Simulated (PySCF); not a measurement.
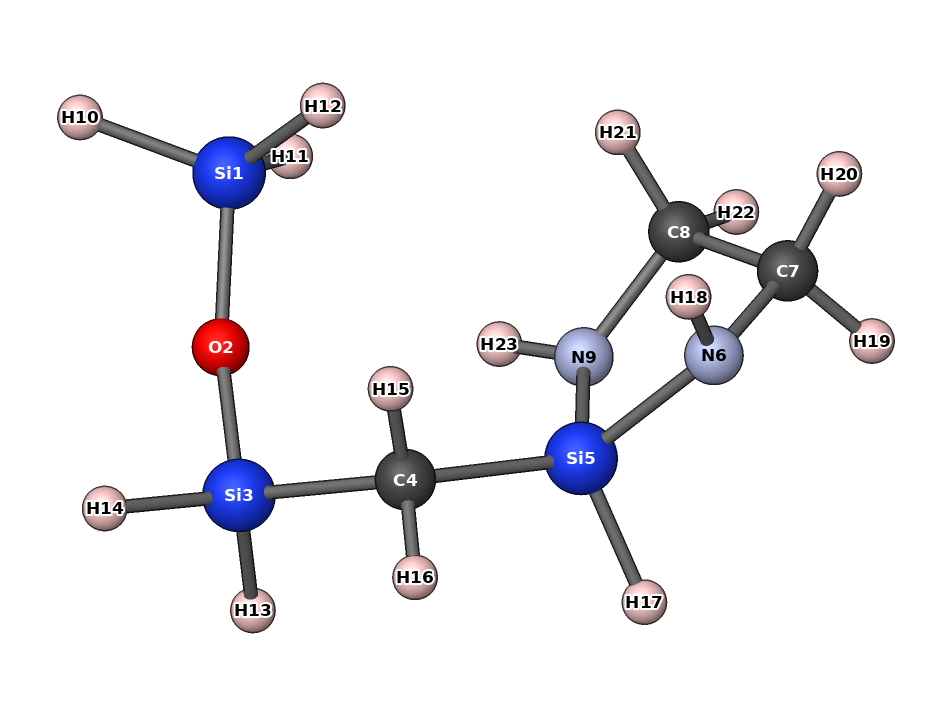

The questions are on isotropic NMR shieldings of the H atoms. The geometry was computed by an optimisation with GFN2-xTB. No frequency run is at hand to confirm it as a minimum. Properties computed with GIAO PBE0/pcSseg-1 NMR shielding, non-relativistic, gas phase (PySCF 2.14.0).

List the isotropic NMR shieldings of the H atoms.

```
atom  σ (ppm)
 H10    26.58
 H11    26.69
 H12    26.73
 H13    26.49
 H14    26.31
 H15    31.45
 H16    32.05
 H17    26.41
 H18    31.19
 H19    28.35
 H20    28.43
 H21    28.59
 H22    28.65
 H23    31.19
```

The geometry is semi-empirical. Around Si such bond lengths and angles can be off by a tenth of an ångström or more and by several degrees, and values that hang on the shape move with them.

The PBE0/pcSseg-1 NMR shielding run behind this (23 atoms in its input) took 64 s of wall time on one thread (processor not recorded).
